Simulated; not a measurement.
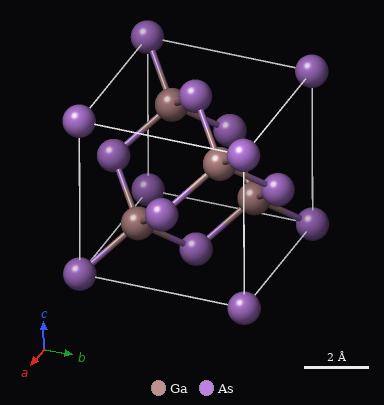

The image is a ball-and-stick drawing of a crystal, viewed from a general direction. The wireframe shows the drawn cell (a repeat of the simulation cell).

GaAs, a = 5.64 Å, b = 5.64 Å, c = 5.64 Å, α = 89.44°, β = 89.44°, γ = 89.44°.

Calculation details: DFT, r2SCAN, plane waves, PAW; a kinetic-energy cutoff of 500 eV, k-points about 0.32 Å⁻¹ apart, no spin polarisation.

Is it conducting or gapped at this level?

Answer. A semiconductor at this level, with a gap of 1.04 eV, direct.

Give the high-frequency dielectric constant.

Answer. ε∞ averages 11.4.

Origin of the cell: a structure type filled with these elements by a generator (whether the compound takes this form wasn't checked). The cell was then strained or its atoms displaced on purpose. The program was used for an electronic-structure calculation on it.

Cost: the run behind this (2 atoms in its input) took 45 s on 2 threads of AMD EPYC 7R13 (Zen 3), with a peak memory of 1 GiB. The host was shared, so the time is rough. The program was a development build.
